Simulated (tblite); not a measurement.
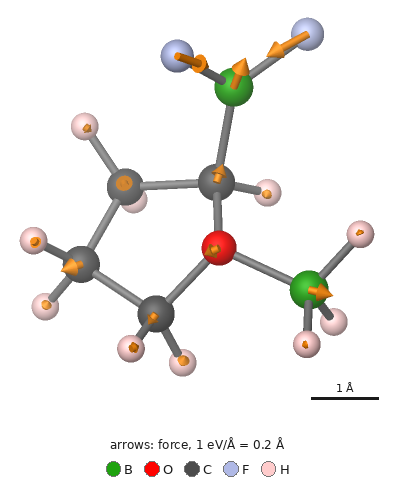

Starting geometry of C4H10B2F2O with the computed forces as orange arrows. A ball-and-stick model, seen at a tilt.

These are results of GFN2-xTB geometry optimisation, gas phase in tblite, not measurements. 

**Is this structure relaxed? If not, where do the atoms go?**

It isn't relaxed: the largest force vector, on F atoms, is 3.83 eV/Å. The final displacements have little in common with the starting forces (cosine between the two patterns 0.11). The energy falls by 113.9 kJ/mol in 121 geometry steps. An H atom moves most after the best rigid fit: 1.05 Å. By element the largest moves are H 1.05 Å, F 0.93 Å, B 0.65 Å, C 0.40 Å, O 0.21 Å. Some distances before and after: B–H 3.064 → 1.739 Å, B–F 1.448 → 1.331 Å, B–O 1.511 → 1.579 Å, B–H 1.193 → 1.246 Å. Bond angles that change, for instance: B–O–C 109.8° → 124.4°, C–C–B 111.3° → 123.7°, O–B–H 108.8° → 97.7°. Groups turn about C–C by about 40°, C–C by about 35°, C–O by about 35°.

Cost: the GFN2-xTB geometry optimisation behind this (19 atoms in its input) took 0.86 s on one thread of Arm Neoverse V1, with a peak memory of 0.18 GiB. The host was shared with other jobs.
